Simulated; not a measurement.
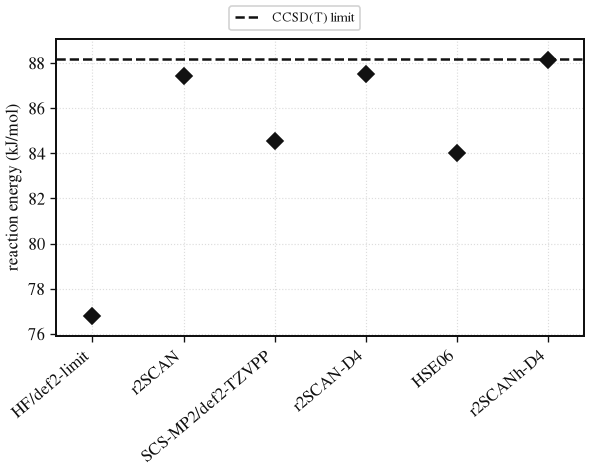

Electronic reaction energy of C₃H₆F₂ (CC(C)(F)F) + InH₂OCl ([OH][InH][Cl]) → CH₄ClInO (C[O][InH][Cl]) + C₂H₄F₂ (CC(F)F) (SMILES in brackets) at several levels (functionals in def2-TZVPP unless a basis is named), isolated molecules at PBE0-D4 triple-zeta geometries, minima by their frequencies, no zero-point or thermal terms. The line is frozen-core CCSD(T) at the basis limit (MP2 extrapolated from triple and quadruple zeta, plus CCSD(T) less MP2 in a smaller set). No dispersion term is added to r2SCAN and HSE06. The distance of SCS-MP2/def2-TZVPP to the limit includes basis error. Core potentials past Kr.

> Which level comes closest to the line (CCSD(T) limit), and which misses most?

Closest r2SCANh-D4 (88.1 kJ/mol), against 88.2 kJ/mol; farthest HF/def2-limit (76.8 kJ/mol).

> What do zero-point energy and temperature add?

Zero-point change 2.1 kJ/mol; at 298.15 K and 1 bar the CCSD(T) limit plus thermal terms gives an enthalpy of reaction of 91.4 and a free energy of 84.5 kJ/mol (harmonic PBE0-D4 modes, ideal gas).

Known limits of this run: outer-core shells are correlated without core-valence functions, which makes the correlated values less sure; spin-orbit coupling is left out, and with In it can shift these values; one conformer of each flexible molecule.
